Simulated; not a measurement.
# Mg interstitial in MgTe: how the atoms around it move

A Mg interstitial in MgTe, a crystal with space group F4̄3m: charge state +1, in a supercell of 33 atoms whose total spin moment was set to 1 μB. The atoms were relaxed with PBEsol.

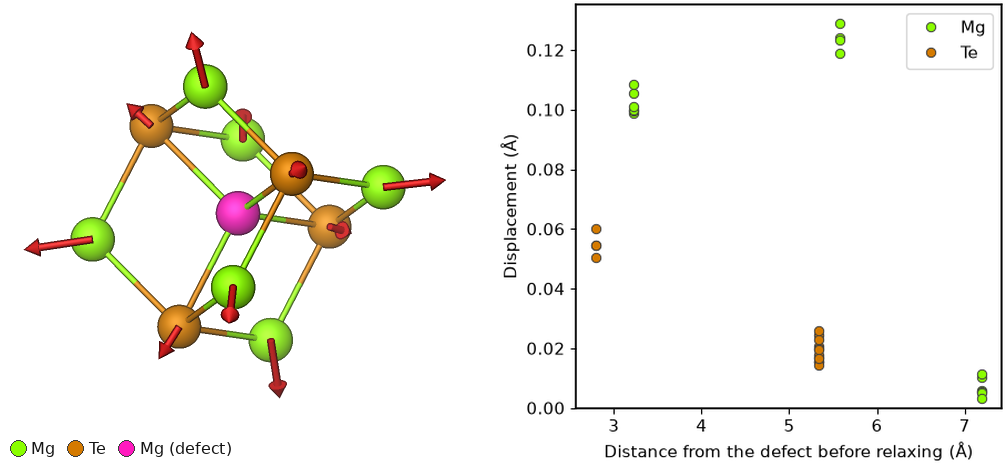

Left: the surroundings of the defect before relaxing, with arrows 14 times as long as the displacements. Right: how far each other atom moves.

The nearest neighbours of the Mg atom are four Te. Their distance from it grows from 2.79 to 2.84 Å on average. The largest displacement of another atom is 0.13 Å; beyond 5.6 Å, half the shortest distance between a defect and its periodic image, no atom moves by more than 0.13 Å.

Run time: 3.5 min on 4 threads of Arm Neoverse N1, shared host (relaxation of atoms, PBEsol, spin-polarised, Mg17Te16, 33 atoms, charge +1, k-mesh 1×1×1, cutoff 420 eV).
